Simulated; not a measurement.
# A two-dimensional sheet of AlPCl₂ of the chair type: a line through a two-coordinate scan, part 3 of 3

How does the energy of a two-dimensional sheet of AlPCl₂ of the chair type (4 atoms in the cell) vary with lattice constant a of the sheet (both vectors scaled alike), at thickness: height of Cl3 above Cl4, all heights scaled alike = 4.680 Å?

DFT PBE+D3(BJ), scalar-relativistic, plane waves, PAW. The steps go on from the part before.

## Step 9: Changed: ecutrho_ratio 4, n_extra_bands 32, accuracy high, ecutwfc left out

input.yaml reads:

```yaml
crystal:
  lattice:
    - [3.982, 0.0, 0.0]
    - [-1.991, 3.4485131579, 0.0]
    - [0.0, 0.0, 33.96]
  atoms:
    - { symbol: Al, position: [0.3333333333, 0.6666666667, 0.482715381] }
    - { symbol: P, position: [0.6666666667, 0.3333333333, 0.461289549] }
    - { symbol: Cl, position: [0.3333333333, 0.6666666667, 0.5412682388] }
    - { symbol: Cl, position: [0.6666666667, 0.3333333333, 0.4034590516] }
  periodic: [true, true, false]
basis:
  ecutrho_ratio: 4
kpoints:
  mp_grid: { grid: [9, 9, 1] }
hamiltonian:
  xc: pbe
  dispersion: d3bj
scf:
  occupations: { method: gaussian, width: 0.02 }
  n_extra_bands: 32
output:
  forces: true
  eigenvalues: true
  stress: true
accuracy: high
```

Launch:

```bash
> dft run input.yaml --threads 1 --pin off --max-ram 3072MiB --backend cpu --events-out ev --progress --plain --runs-dir out
```

The log of the run:

```text
Warning: RAYON_NUM_THREADS=1 ignored (pool sized by the plan → 1); use --threads N
scf.n_extra_bands = 32 over 11 filled bands (N_el = 22.0): the run solves 43 bands
Engine: dft, aarch64-unknown-linux-gnu
Pseudopotentials: kind: paw
Pseudopotential: Al, paw, valence charge 3, recommended cutoff 420 eV (normal), Al.paw
Pseudopotential: P, paw, valence charge 5, recommended cutoff 420 eV (normal), P.paw
Pseudopotential: Cl, paw, valence charge 7, recommended cutoff 420 eV (normal), Cl.paw
Functional definition: PBE
  parameter kappa = 0.804
  parameter beta = 0.06672455060314922
  exchange = pbe_x(kappa = kappa, mu = beta*pi^2/3)
  correlation = pbe_c(beta = beta)
Crystal: 4 atoms, lattice volume = 466.338 Å³
Basis set: ecut = 420 eV, 9221 PW (Γ), exchange–correlation on 64×64×540 points (8 copies of the dense FFT grid, shifted against one another)
Bands: 43, of which v1, the nominal top of the filled ones, is band 11 counted from 1 (10 counted from 0)
Symmetry: 6 space group operations
Space group: P3m1 (ITA 156), of the structure as read, at distance tolerance 7.8e-5 Å
k-points: 12 of 81 (time reversal used)
Non-local potential: Al, projectors of the file, l = 0: 2, l = 1: 2, l = 2: 1
Non-local potential: P, projectors of the file, l = 0: 2, l = 1: 2, l = 2: 2
Non-local potential: Cl, projectors of the file, l = 0: 2, l = 1: 2, l = 2: 2
PAW form: soft (Blöchl's): semilocal exchange-correlation on the pseudo side does not see the compensation charge
PAW one-centre angular grid: Al, 110 points (default); XC on 64 Gauss nodes
PAW one-centre angular grid: P, 110 points (default); XC on 64 Gauss nodes
PAW one-centre angular grid: Cl, 110 points (default); XC on 64 Gauss nodes
Initial density: superposition of atomic densities (neutral atoms: chi_scale 0, normalization atom), corrected by the library's trained network
Initial wavefunctions: pseudopotential atomic-orbital guess
Functional: x = pbe(κ = 0.804, μ = 0.2195149727645171), c = pbe(β = 0.06672455060314922)
SCF iter   1: F=—  HF=-3455.900097 eV  |F-HF|=—  |Δ(HF+E_count)|=         —  Δρ=9.84e-4  dr2=1.53e-2  ethr=1.77e-3  ⟨swp⟩=9.8  Hψ=3863  notcnv=0  defer=173
preconditioner: auto → none  [insulator: Δε(μ)=1.802 eV  Ē_g=14.870 eV  σ=0.020 eV  W_gap=1.00  n_scr=16 (ndim 8)  ℏωp=7.7 eV  f_vac=0.757  D(μ)=0.00/eV (n_scr^D=0)  ε∞_Penn≈1.3]
SCF iter   2: F=—  HF=-3455.900573 eV  |F-HF|=—  |Δ(HF+E_count)|=   4.76e-4  Δρ=9.32e-4  dr2=1.25e-2  ethr=6.95e-5  ⟨swp⟩=3.4  Hψ=836  notcnv=0  defer=315
SCF iter   3: F=—  HF=-3455.897674 eV  |F-HF|=—  |Δ(HF+E_count)|=   2.90e-3  Δρ=3.34e-4  dr2=5.91e-4  ethr=5.66e-5  ⟨swp⟩=2.0  Hψ=331  notcnv=0  defer=316
SCF iter   4: F=—  HF=-3455.898240 eV  |F-HF|=—  |Δ(HF+E_count)|=   5.66e-4  Δρ=2.13e-4  dr2=1.35e-3  ethr=2.69e-6  ⟨swp⟩=3.2  Hψ=515  notcnv=0  defer=316
SCF iter   5: F=—  HF=-3455.898124 eV  |F-HF|=—  |Δ(HF+E_count)|=   1.16e-4  Δρ=8.45e-5  dr2=9.19e-5  ethr=2.69e-6  ⟨swp⟩=3.2  Hψ=370  notcnv=0  defer=316
SCF iter   6: F=—  HF=-3455.898151 eV  |F-HF|=—  |Δ(HF+E_count)|=   2.63e-5  Δρ=2.88e-5  dr2=5.49e-6  ethr=4.18e-7  ⟨swp⟩=2.2  Hψ=578  notcnv=0  defer=316
SCF iter   7: F=—  HF=-3455.898155 eV  |F-HF|=—  |Δ(HF+E_count)|=   3.96e-6  Δρ=6.76e-6  dr2=4.98e-7  ethr=2.49e-8  ⟨swp⟩=3.7  Hψ=499  notcnv=0  defer=316
iter 8 met the thresholds in force, and the SCF goes on for the forces or the stress (scf.convergence.dr2_threshold)
SCF iter   8: F=-3455.898155 eV  HF=-3455.898155 eV  |F-HF|=3.50e-8  |Δ(HF+E_count)|=   1.36e-7  Δρ=2.59e-6  dr2=6.16e-8  ethr=4.55e-10  ⟨swp⟩=28.2  Hψ=6181  notcnv=0
SCF iter   9: F=—  HF=-3455.898155 eV  |F-HF|=—  |Δ(HF+E_count)|=   7.16e-9  Δρ=9.08e-7  dr2=5.21e-9  ethr=2.80e-10  ⟨swp⟩=2.3  Hψ=297  notcnv=0
SCF iter  10: F=—  HF=-3455.898155 eV  |F-HF|=—  |Δ(HF+E_count)|=   7.20e-9  Δρ=9.51e-8  dr2=5.14e-11  ethr=2.37e-11  ⟨swp⟩=2.2  Hψ=324  notcnv=0
SCF iter  11: F=-3455.898155 eV  HF=-3455.898155 eV  |F-HF|=1.38e-10  |Δ(HF+E_count)|=  5.72e-10  Δρ=2.86e-8  dr2=6.54e-12  ethr=1.00e-12  ⟨swp⟩=12.4  Hψ=2653  notcnv=0
SCF 1 converged in 11 iterations: F = -3455.898155 eV  dr2 = 6.54e-12
SCF converged after 11 iterations
Free energy (F): -3455.898155 eV
Harris-Foulkes:  -3455.898155 eV  (|F-HF|=1.38e-10)
Internal energy: -3455.898155 eV  (E = F + TS)
E sigma→0 (E₀):  -3455.898155 eV
Fermi energy:    -5.315009 eV
--- Per-component energies (eV) ---
  E_band       = -266.474399
  E_kinetic    = 419.553076
  E_local      = -20603.643663  (includes V_loc(G=0)·N_el)
  E_nonlocal   = 101.947954
  E_hartree    = 10077.618205
  E_xc         = -316.086470
  E_vxc        = -334.356916  (∫ρ·V_xc dr)
  E_paw        = -2355.650982  (= ΣΔE_a)
  E_vpaw       = -5.211322  (= ΣTr[D̂ρ^β])
  E_aug_tail   = 0.000181  (compensation charges beyond the density's cutoff)
  E_ewald      = 9221.033511
  E_disp       = -0.669966  (pairwise vdW)
  E_smearing   = -0.000000  (= −TS)
  E_closure    = 0.000000  (closes the sum)
  Σ components = -3455.898155   (vs F -3455.898155, Δ=0.00e0)
--- Forces (eV/Å), atoms counted from 1 ---
  atom   1  Al     0.00000000     0.00000000    -1.83670882
  atom   2  P     -0.00000000    -0.00000000     1.89200517
  atom   3  Cl    -0.00000000     0.00000000     2.39105227
  atom   4  Cl     0.00000000     0.00000000    -2.44634678
  max |Σ_I F_I| component: 1.84e-6 eV/Å
--- 2D stress c σ (N/m, compression-positive) ---
       -0.738369       0.000000       0.000000
        0.000000      -0.738369       0.000000
        0.000000       0.000000       0.000000
  P = ½ c Tr σ = -0.7384 N/m
--- Band table (eV; the first three rows and the last of 12) ---
  k-point 0: bands = ["-22.6871", "-20.8079", "-16.4905", "-11.8686", "-9.6409", "-9.4737", "-9.4737", "-7.9147", "-7.9147", "-6.2129", "-6.2129", "-4.4173", "-2.6312", "-1.4362 (-1.4362°)", "-1.4362 (-1.4362°)", "-0.9107 (-0.9142°)", "-0.1258", "0.1279", "0.6226", "0.9774", "1.3371", "1.6074", "2.4760", "2.4859", "2.4859", "2.8461", "3.5914", "3.9374", "3.9374", "4.1381", "4.8314", "5.8866", "5.8866", "6.0516", "6.0516", "6.1022", "6.5858", "7.5895", "8.3037", "8.5354", "9.2231", "9.6888", "9.6888"]
  k-point 1: bands = ["-22.6678", "-20.7878", "-16.4212", "-11.8482", "-9.7264", "-9.6612", "-9.5261", "-8.0711", "-7.9611", "-6.6913", "-6.2989", "-3.9991", "-2.3834 (-2.3834°)", "-1.5440 (-1.5440°)", "-1.0736 (-1.0736°)", "-0.7699 (-0.7731°)", "0.0271", "0.2363", "0.8010", "1.0895", "1.3955", "1.8228", "2.1302", "2.3651", "2.6320", "3.0632", "3.6877", "4.2114", "4.2127", "4.4216", "4.9910", "5.4768", "5.9350", "6.0065", "6.1979", "6.2655", "6.8002", "7.7119", "8.4350", "8.8260", "8.8942", "9.4584", "9.6487"]
  k-point 2: bands = ["-22.6184", "-20.7361", "-16.2294", "-11.8087", "-10.3023", "-9.7633", "-9.6550", "-8.3968", "-8.0735", "-7.4319", "-6.4830", "-3.5409", "-2.4286", "-0.7984 (-0.7984°)", "-0.4485 (-0.4496°)", "-0.1319 (-0.1319°)", "0.2185", "0.5667", "0.9865", "1.5091", "1.7281", "2.1086", "2.1886", "2.3827", "2.9773", "3.3745", "3.7238", "4.5543", "4.7831", "4.8398", "4.9527", "5.6787", "6.2575", "6.2904", "6.6805", "6.7247", "6.9131", "7.4094", "7.7308", "7.9375", "8.3632", "8.5583", "8.8328"]
  k-point 11: bands = ["-22.4966", "-20.6081", "-15.6323", "-11.7541", "-11.0311", "-10.7920", "-9.9805", "-9.0138", "-8.4188", "-8.1293", "-7.6029", "-2.3041", "-0.5900", "-0.3072", "-0.1885", "0.5546", "1.3977", "2.3348 (2.3348°)", "2.5248 (2.5248°)", "2.7003 (2.7002°)", "3.2604 (3.2603°)", "3.5290 (3.5201°)", "3.8881", "3.9017", "3.9612", "4.1570", "4.4997", "4.6578", "4.7603", "5.0701", "5.0761", "5.2463", "5.3707", "5.5996", "5.6536", "5.7351", "5.8085", "6.0736", "6.1421", "6.6315", "6.8701", "6.9330", "7.1619"]
  ° read free of the cell's end (the report's vacuum.weakly_bound_levels)
```

It took 27 s on 1 thread of Arm Neoverse V1, shared host; peak memory 0.67 GiB.

```tsv
run	ending	energy change	gap (eV)	force (eV/Å)	cycles	time
step 8	converged	0	1.80	2.45	8	9.9 s
variant	converged	0.0 meV/atom	1.80	2.45	11	27 s
```

Changing the numerical grids, band count and accuracy level hardly moves the energy: 0.0 meV/atom. Cost: 11 SCF cycles against 8, 27 s against 9.9 s.

## Step 10: The run at (4.035 Å, 4.680 Å)

input.yaml reads:

```yaml
crystal:
  lattice:
    - [4.035, 0.0, 0.0]
    - [-2.0175, 3.4944125043, 0.0]
    - [0.0, 0.0, 33.96]
  atoms:
    - { symbol: Al, position: [0.3333333333, 0.6666666667, 0.482715381] }
    - { symbol: P, position: [0.6666666667, 0.3333333333, 0.461289549] }
    - { symbol: Cl, position: [0.3333333333, 0.6666666667, 0.5412682388] }
    - { symbol: Cl, position: [0.6666666667, 0.3333333333, 0.4034590516] }
  periodic: [true, true, false]
basis:
  ecutwfc: 420
kpoints:
  mp_grid: { grid: [9, 9, 1] }
hamiltonian:
  xc: pbe
  dispersion: d3bj
scf:
  occupations: { method: gaussian, width: 0.02 }
output:
  forces: true
  stress: true
  eigenvalues: true
```

Launch:

```bash
> dft run input.yaml --threads 1 --pin off --max-ram 3072MiB --backend cpu --events-out ev --progress --plain --runs-dir out
```

The log of the run:

```text
Warning: RAYON_NUM_THREADS=1 ignored (pool sized by the plan → 1); use --threads N
[... 10 set-up lines as earlier in the session ...]
Crystal: 4 atoms, lattice volume = 478.834 Å³
Basis set: ecut = 420 eV, 9377 PW (Γ), exchange–correlation on 54×54×480 points (8 copies of the dense FFT grid, shifted against one another)
Bands: 15, of which v1, the nominal top of the filled ones, is band 11 counted from 1 (10 counted from 0)
[... 2 set-up lines as earlier in the session ...]
k-points: 12 of 81 (time reversal used)
[... 10 set-up lines as earlier in the session ...]
SCF iter   1: F=—  HF=-3455.873081 eV  |F-HF|=—  |Δ(HF+E_count)|=         —  Δρ=9.03e-4  dr2=1.09e-2  ethr=1.77e-3  ⟨swp⟩=13.6  Hψ=1852  notcnv=0
preconditioner: auto → none  [insulator: Δε(μ)=1.763 eV  Ē_g=9.516 eV  σ=0.020 eV  W_gap=1.00  n_scr=16 (ndim 8)  ℏωp=7.6 eV  f_vac=0.758  D(μ)=0.00/eV (n_scr^D=0)  ε∞_Penn≈1.6]
SCF iter   2: F=—  HF=-3455.872251 eV  |F-HF|=—  |Δ(HF+E_count)|=   8.30e-4  Δρ=7.20e-4  dr2=6.68e-3  ethr=4.98e-5  ⟨swp⟩=4.9  Hψ=602  notcnv=0
SCF iter   3: F=—  HF=-3455.870864 eV  |F-HF|=—  |Δ(HF+E_count)|=   1.39e-3  Δρ=2.96e-4  dr2=5.11e-4  ethr=3.04e-5  ⟨swp⟩=3.2  Hψ=340  notcnv=0
SCF iter   4: F=—  HF=-3455.871397 eV  |F-HF|=—  |Δ(HF+E_count)|=   5.32e-4  Δρ=1.87e-4  dr2=1.12e-3  ethr=2.32e-6  ⟨swp⟩=3.8  Hψ=455  notcnv=0
SCF iter   5: F=—  HF=-3455.871283 eV  |F-HF|=—  |Δ(HF+E_count)|=   1.14e-4  Δρ=5.31e-5  dr2=2.10e-5  ethr=2.32e-6  ⟨swp⟩=3.0  Hψ=311  notcnv=0
SCF iter   6: F=—  HF=-3455.871366 eV  |F-HF|=—  |Δ(HF+E_count)|=   8.33e-5  Δρ=1.68e-5  dr2=1.22e-6  ethr=9.55e-8  ⟨swp⟩=2.8  Hψ=378  notcnv=0
SCF iter   7: F=—  HF=-3455.871369 eV  |F-HF|=—  |Δ(HF+E_count)|=   2.99e-6  Δρ=5.48e-6  dr2=3.09e-7  ethr=5.52e-9  ⟨swp⟩=2.7  Hψ=369  notcnv=0
SCF iter   8: F=-3455.871369 eV  HF=-3455.871369 eV  |F-HF|=1.84e-8  |Δ(HF+E_count)|=   1.99e-8  Δρ=1.60e-6  dr2=1.34e-8  ethr=4.55e-10  ⟨swp⟩=11.5  Hψ=1136  notcnv=0
SCF 1 converged in 8 iterations: F = -3455.871369 eV  dr2 = 1.34e-8
SCF converged after 8 iterations
Free energy (F): -3455.871369 eV
Harris-Foulkes:  -3455.871369 eV  (|F-HF|=1.84e-8)
Internal energy: -3455.871369 eV  (E = F + TS)
E sigma→0 (E₀):  -3455.871369 eV
Fermi energy:    -5.339657 eV
--- Per-component energies (eV) ---
  E_band       = -266.067471
  E_kinetic    = 418.723682
  E_local      = -20098.040644  (includes V_loc(G=0)·N_el)
  E_nonlocal   = 101.741194
  E_hartree    = 9825.273512
  E_xc         = -315.730013
  E_vxc        = -333.890423  (∫ρ·V_xc dr)
  E_paw        = -2355.566613  (= ΣΔE_a)
  E_vpaw       = -5.142879  (= ΣTr[D̂ρ^β])
  E_aug_tail   = 0.000181  (compensation charges beyond the density's cutoff)
  E_ewald      = 8968.375248
  E_disp       = -0.647916  (pairwise vdW)
  E_smearing   = -0.000000  (= −TS)
  E_closure    = -0.000000  (closes the sum)
  Σ components = -3455.871369   (vs F -3455.871369, Δ=0.00e0)
--- Forces (eV/Å), atoms counted from 1 ---
  atom   1  Al     0.00000000     0.00000000    -1.96273775
  atom   2  P      0.00000000     0.00000000     2.02279744
  atom   3  Cl    -0.00000000     0.00000000     2.38840447
  atom   4  Cl     0.00000000     0.00000000    -2.44852749
  max |Σ_I F_I| component: 6.33e-5 eV/Å
--- 2D stress c σ (N/m, compression-positive) ---
       -1.569783       0.000000       0.000000
        0.000000      -1.569783       0.000000
        0.000000       0.000000       0.000000
  P = ½ c Tr σ = -1.5698 N/m
--- Band table (eV; the first three rows and the last of 12) ---
  k-point 0: bands = ["-22.6536", "-20.8100", "-16.3823", "-11.8173", "-9.6520", "-9.4996", "-9.4996", "-7.9767", "-7.9767", "-6.2180", "-6.2180", "-4.4615", "-2.7188", "-1.4891", "-1.4891"]
  k-point 1: bands = ["-22.6365", "-20.7923", "-16.3172", "-11.7987", "-9.7383", "-9.6712", "-9.5483", "-8.1163", "-8.0192", "-6.6911", "-6.3004", "-4.0236", "-2.4876", "-1.6002", "-1.1406"]
  k-point 2: bands = ["-22.5928", "-20.7466", "-16.1380", "-11.7624", "-10.2764", "-9.7752", "-9.6684", "-8.4090", "-8.1224", "-7.4120", "-6.4775", "-3.5505", "-2.4665", "-0.9493", "-0.4495"]
  k-point 11: bands = ["-22.4854", "-20.6340", "-15.5891", "-11.6951", "-10.9888", "-10.7194", "-9.9796", "-8.9865", "-8.4208", "-8.0962", "-7.5481", "-2.2787", "-0.5783", "-0.5138", "-0.1788"]
```

It took 10 s on 1 thread of Arm Neoverse V1, shared host; peak memory 0.48 GiB.

From the log: gap on the mesh 1.76 eV; ionisation potential 6.81 eV (top face), 5.62 eV (bottom face); electron affinity 5.06 eV (top face), 3.87 eV (bottom face).

## Step 11: Point (4.087 Å, 4.680 Å)

input.yaml: that of step 10 with these lines changed.

```diff
@@ -2,4 +2,4 @@
   lattice:
-    - [4.035, 0.0, 0.0]
-    - [-2.0175, 3.4944125043, 0.0]
+    - [4.087, 0.0, 0.0]
+    - [-2.0435, 3.5394458253, 0.0]
     - [0.0, 0.0, 33.96]
```

Launch:

```bash
> dft run input.yaml --threads 1 --pin off --max-ram 3072MiB --backend cpu --events-out ev --progress --plain --runs-dir out
```

The log of the run (excerpt; [...] marks lines left out):

```text
[...]
SCF converged after 7 iterations
Free energy (F): -3455.827389 eV
[...]
E sigma→0 (E₀):  -3455.827389 eV
Fermi energy:    -5.366716 eV
[...]
--- Forces (eV/Å), atoms counted from 1 ---
  atom   1  Al     0.00000000     0.00000000    -2.06837970
  atom   2  P     -0.00000000     0.00000000     2.13160836
  atom   3  Cl     0.00000000     0.00000000     2.38524617
  atom   4  Cl    -0.00000000     0.00000000    -2.44855021
[...]
--- 2D stress c σ (N/m, compression-positive) ---
       -2.263213       0.000000       0.000000
       -0.000000      -2.263213       0.000000
        0.000000       0.000000       0.000000
  P = ½ c Tr σ = -2.2632 N/m
--- Band table (eV; the first three rows and the last of 12) ---
  k-point 0: bands = ["-22.6210", "-20.8134", "-16.2790", "-11.7674", "-9.6635", "-9.5195", "-9.5195", "-8.0331", "-8.0331", "-6.2175", "-6.2175", "-4.5161", "-2.7878", "-1.5365", "-1.5365"]
[...]
```

Run time: 10 s. Hardware: 1 thread of Arm Neoverse V1, shared host; peak memory 0.51 GiB.

Read from this run: gap on the mesh 1.70 eV; ionisation potential 6.79 eV (top face), 5.64 eV (bottom face); electron affinity 5.09 eV (top face), 3.94 eV (bottom face).

## Step 12: What came out

This closing draws on all 3 parts.

```
lattice constant a of the sheet (both vectors scaled alike) (Å)  step  energy (meV/atom)  slope (meV/atom per Å)  band gap on the k-mesh (eV)
                                                          3.773     3                 33                    −419                        1.777
                                                          3.825     4                 15                    −272                        1.807
                                                          3.877     6                4.3                    −141                        1.820
                                                          3.930     7                  0                     −23                        1.817
                                                          3.982     8                1.5                      79                        1.796
                                                          4.035    10                  8                     171                        1.756
                                                          4.087    11                 19                     250                        1.702
```

Energies count from the lowest point of the line. Slopes come from the forces (and the stress, where the cell changes), not from differences of energies.

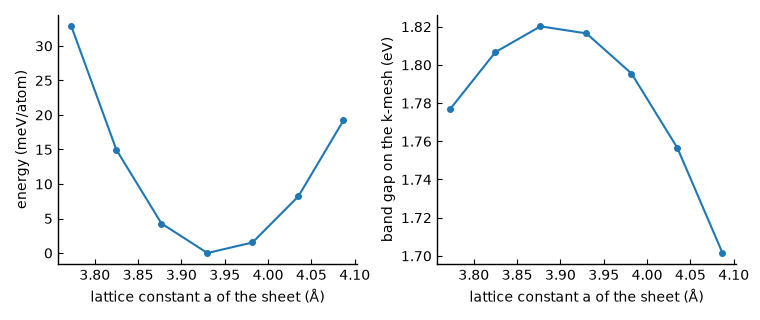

Energy and band gap on the k-mesh along the line.

```tsv
run	outcome
step 5, run with occupations.method cold, occupations.width 0.3 (against step 4)	0.0 meV/atom
step 9, run with ecutrho_ratio 4, n_extra_bands 32, accuracy high, ecutwfc left out (against step 8)	0.0 meV/atom
```

In words: Along the line the energy is lowest at 3.930 Å. A fit to energies and slopes at the lowest point and its two neighbours puts the minimum at 3.9411 Å, with a curvature of about 2000 meV/atom per Å². The highest point computed, at 3.773 Å, lies 33 meV/atom above the lowest. This is one cut through a surface in two coordinates; the map's lowest point lies off it.

The gaps are Kohn-Sham values of a semilocal functional, not quasiparticle or optical gaps. Such gaps usually fall short of the measured ones.
